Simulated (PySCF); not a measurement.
**NMR shielding calculation of BSiPH$_{6}$O**

BSiPH$_{6}$O, computed with GIAO CAM-B3LYP/pcSseg-2 NMR shielding, non-relativistic, gas phase (PySCF 2.14.0).

The geometry comes from this level: PBE0-D3(BJ)/def2-SVP. Figures and captions count atoms from 1; the log counts them from 0 in places.

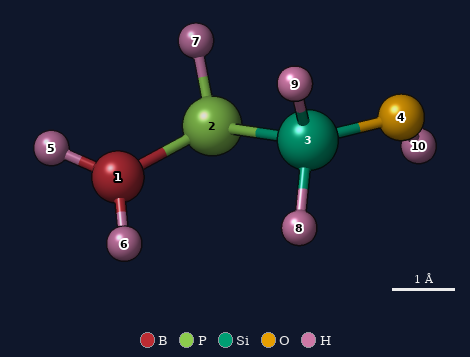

**Figure 1.** The structure as given in the input (ball-and-stick view, seen at a tilt; atoms are numbered from 1 in the order of the input). Bond lengths as drawn: B–H 1.21 Å, B–P 1.85 Å, H–O 0.96 Å, H–P 1.42 Å, H–Si 1.49 Å, O–Si 1.66 Å and P–Si 2.24 Å.

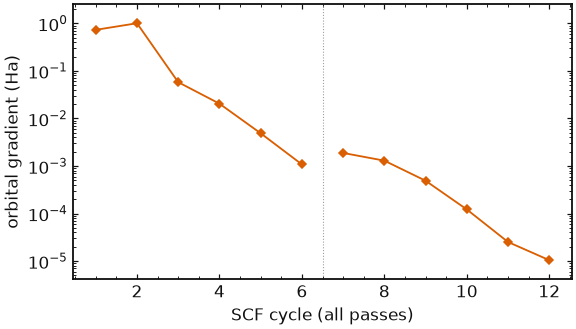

**Figure 2.** Convergence of the self-consistent field: orbital gradient against the SCF cycle. The dotted line marks the change from a coarse to the final integration grid. The first 6 cycles use a coarse grid, the final grid takes over at cycle 7, and the field converges after 12 cycles in all.

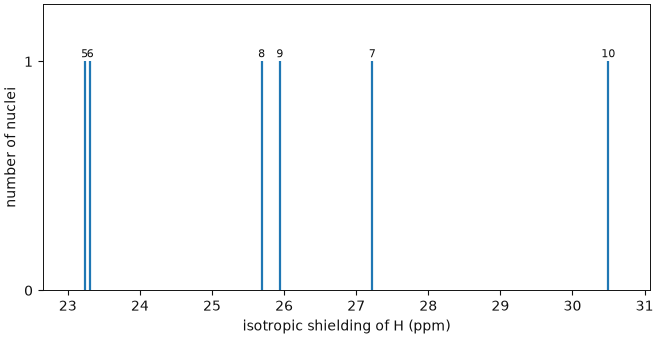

**Figure 3.** Isotropic shieldings of the hydrogen nuclei in this fixed geometry, labelled by atom number; shielding grows to the right, so chemical shift grows to the left. The least shielded is H5 (23.2 ppm), the most shielded H10 (30.5 ppm).

The input that produced these results follows, with the program's output.

## The input
```
{"job": {"kind": "nmr", "xc": "CAM-B3LYP", "basis": "pcSseg-2", "pop": false}, "charge": 0, "multiplicity": 1}
B      2.007829    -0.187431    -0.676229
P      0.594611    -0.916951     0.261397
Si    -1.100741     0.547084     0.164168
O     -2.534812    -0.148152     0.640821
H      3.139023    -0.340570    -0.287511
H      1.780614     0.330663    -1.742550
H      0.972455    -1.024536     1.624476
H     -1.102727     0.978279    -1.266497
H     -0.916849     1.707419     1.074104
H     -2.786203    -0.959678     0.189020
```

The first line tells a small driver script what to run in PySCF; the rest is the geometry in Å.

Launched with:
```bash
OMP_NUM_THREADS=1 python <driver script> task.json out
```

## Log
```
coarse grid: 9144 points
cycle   1  E = -734.5028965359  dE =  1.075e-01  |g| = 7.299e-01  |ddm| = 2.161e+00
cycle   2  E = -734.4261940783  dE =  7.670e-02  |g| = 1.004e+00  |ddm| = 8.522e-01
cycle   3  E = -734.6001126580  dE = -1.739e-01  |g| = 5.790e-02  |ddm| = 5.338e-01
cycle   4  E = -734.6008451733  dE = -7.325e-04  |g| = 2.047e-02  |ddm| = 6.151e-02
cycle   5  E = -734.6009506387  dE = -1.055e-04  |g| = 4.876e-03  |ddm| = 2.139e-02
cycle   6  E = -734.6009579959  dE = -7.357e-06  |g| = 1.080e-03  |ddm| = 6.352e-03
final grid: 78504 points
cycle   7  E = -734.6066631237  dE = -2.846e-05  |g| = 1.881e-03  |ddm| = 1.230e-02
cycle   8  E = -734.6066633986  dE = -2.749e-07  |g| = 1.295e-03  |ddm| = 2.053e-03
cycle   9  E = -734.6066636544  dE = -2.558e-07  |g| = 4.903e-04  |ddm| = 7.935e-04
cycle  10  E = -734.6066636937  dE = -3.928e-08  |g| = 1.221e-04  |ddm| = 2.893e-04
cycle  11  E = -734.6066636969  dE = -3.249e-09  |g| = 2.523e-05  |ddm| = 1.159e-04
cycle  12  E = -734.6066636972  dE = -3.076e-10  |g| = 1.047e-05  |ddm| = 3.752e-05
converged SCF energy = -734.6066636972

GIAO shielding tensors (ppm)
atom      isotropic    diamagn.    paramagn.     s11        s22        s33       span
  0 B       10.733     193.225    -182.493    -98.774    -11.321    142.293    241.067
  1 P      390.295     970.701    -580.406    206.025    455.350    509.509    303.484
  2 Si     348.055     876.550    -528.494    290.093    333.025    421.048    130.955
  3 O      293.153     383.586     -90.433    261.615    301.034    316.811     55.196
  4 H       23.234      29.220      -5.986     15.046     26.629     28.027     12.981
  5 H       23.311      30.037      -6.726     14.494     26.896     28.542     14.048
  6 H       27.224      30.683      -3.459     23.476     25.813     32.382      8.906
  7 H       25.688      29.806      -4.118     22.178     24.748     30.139      7.961
  8 H       25.941      28.746      -2.804     22.316     25.297     30.211      7.896
  9 H       30.497      31.442      -0.945     23.079     26.134     42.278     19.200
```

## Summary

| quantity | value |
| --- | --- |
| outcome | converged |
| total energy | −734.606664 hartree |
| HOMO | −8.68 eV |
| LUMO | −0.73 eV |
| dipole moment | 0.55 D |
| isotropic shielding, B | 10.7 ppm |
| isotropic shielding, P | 390.3 ppm |
| isotropic shielding, Si | 348.1 ppm |
| isotropic shielding, O | 293.2 ppm |
| isotropic shielding, H | 23.2 to 30.5 ppm |
| hardware | 1 CPU thread, shared host |
| wall time | 39 s |
| peak memory | 1.1 GiB |

Hardware: one thread of Intel Xeon Platinum 8259CL. The machine was shared with other jobs.
